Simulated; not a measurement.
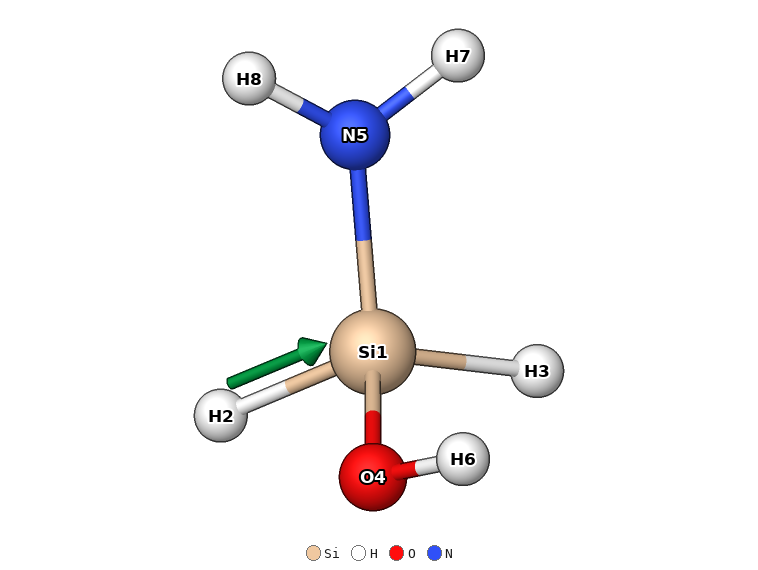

The arrows show one normal mode. Harmonic vibrations computed with RKS PBE0-D4/def2-TZVP at a stationary point of the same level.

> Describe the motion.

Mostly Si–H stretching.

> Estimate its harmonic wavenumber.

2257 cm⁻¹; it is mode 15 of 18 counted from the lowest.

Time and hardware: the PBE0-D4/def2-TZVP vibrational analysis behind this (8 atoms in its input) took 55 s of wall time on 2 threads (processor not recorded). The program was a development build.
